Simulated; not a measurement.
C3Ge

Input

```
crystal:
  periodic: [false, false, false]
  atoms:
    - {symbol: Ge, position_ang: [-1.188980, 1.133083, -0.296056]}
    - {symbol: C, position_ang: [0.983077, -0.933269, 0.240371]}
    - {symbol: C, position_ang: [-0.267243, -0.596663, -0.386799]}
    - {symbol: C, position_ang: [0.473146, 0.396850, 0.442484]}
basis:
  gaussian: {orbitals: def2-TZVP, initial_orbitals: start.molden}
hamiltonian: {xc: pbe0, dispersion: d4}
scf: {omitted_lower_state_checks: [starts]}
output: {orbitals: {seedname: orbitals}}
```

Run with:

```sh
dft run in.yaml --threads 4 --pin off --events-out ev --progress --plain --max-ram 3916MiB
```

Geometry: PBE-D4/def2-TZVP.

All numbers below come from an electronic-structure code, RKS PBE0-D4/def2-TZVP.

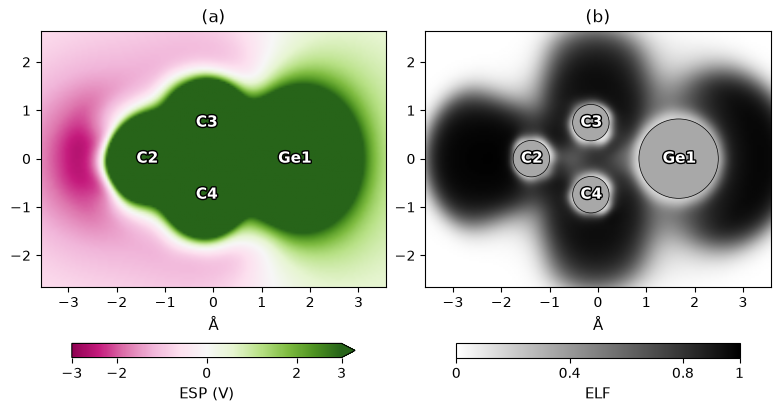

Figure 1. (a) electrostatic potential; (b) ELF on the molecular plane. Grey discs cover the atomic cores in the ELF map.

### Read the bonding off the picture.

The plane passes through Ge and C nuclei.
C–C (1.44 Å): the ELF peaks at about 0.85 between the atoms: localised, covalent bonding.
C–Ge (1.96 Å): the ELF peaks at about 0.80 in the valence shell of C, 0.7 Å from its nucleus, and is about 0.50 at the midpoint.
C–C (1.49 Å): the ELF peaks at about 0.80 between the atoms (a covalent bond).
The ELF also peaks beside C2, away from the bonds: lone-pair regions.
In this plane, outside the dense part of the molecule, the potential is most negative (−2.5 V) near C2.

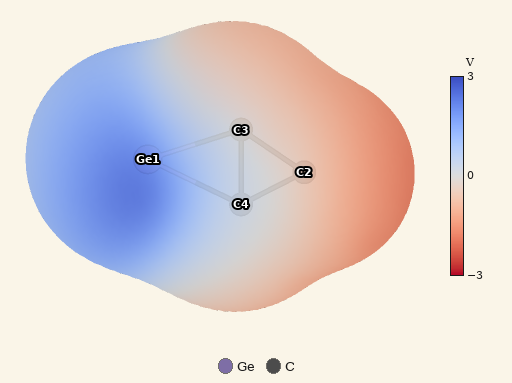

Figure 2. The electrostatic potential painted on the density surface at 0.001 e/bohr³, seen at a tilt; the colour scale runs from red (negative) to blue (positive).

### Which sites attract a positive test charge, and which a negative one?

A positive charge is drawn to the negative regions and a negative charge to the positive ones. The most negative region (about −1.8 V) lies over C2, the most positive (about +2.4 V) over Ge1.

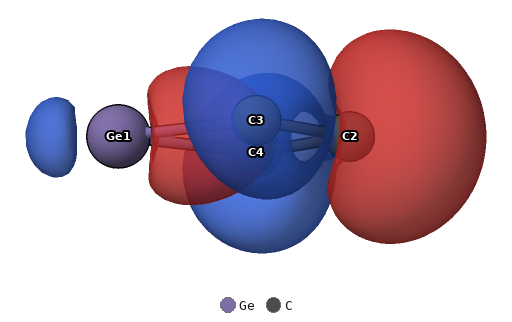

Figure 3. The HOMO at ±0.08 Å⁻³ᐟ² (blue and red are the two phases), seen from one side.

### What is the character of this orbital?

By Hirshfeld shares it lies mainly on C2 (about 45 %), C3 (about 25 %), C4 (about 25 %) and Ge1 (about 10 %); it is symmetric in the molecular plane (an in-plane orbital: σ, lone-pair or in-plane π type). Its energy is −6.53 eV.

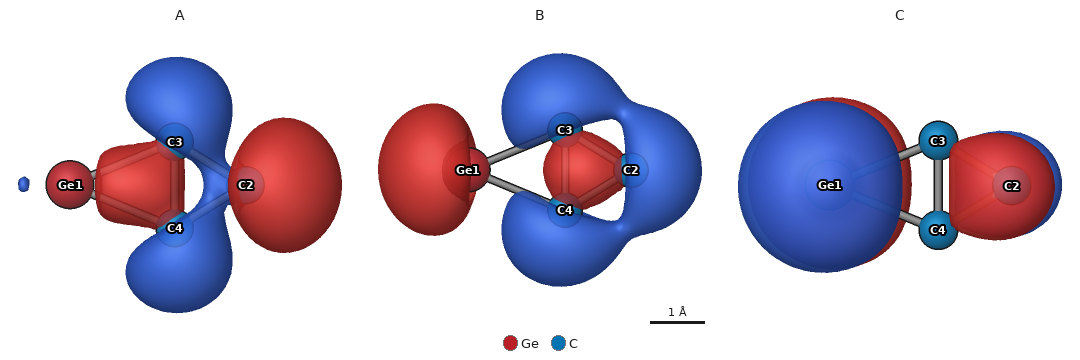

Figure 4. Three frontier orbitals at ±0.1 Å⁻³ᐟ² (blue and red are the two phases), in no order.

### Which picture is the HOMO−1, the HOMO and the LUMO?

B is the HOMO−1 (−8.65 eV). It lies mainly on Ge1 (about 25 %), C3 (about 25 %), C4 (about 25 %) and C2 (about 25 %); it is symmetric in the molecular plane (an in-plane orbital: σ, lone-pair or in-plane π type). A is the HOMO (−6.53 eV). It lies mainly on C2 (about 45 %), C3 (about 25 %), C4 (about 25 %) and Ge1 (about 10 %); it is symmetric in the molecular plane (an in-plane orbital: σ, lone-pair or in-plane π type). C is the LUMO (−3.92 eV). By Hirshfeld shares it lies mainly on Ge1 (about 75 %) and C2 (about 15 %); it changes sign across the molecular plane (π type).

### What is the HOMO–LUMO gap?

2.61 eV between the orbital energies.

The PBE0-D4/def2-TZVP single point behind this (4 atoms in its input) took 1.1 s of wall time on 4 threads of Arm Neoverse V1. The host was shared with other jobs. The program was a development build.
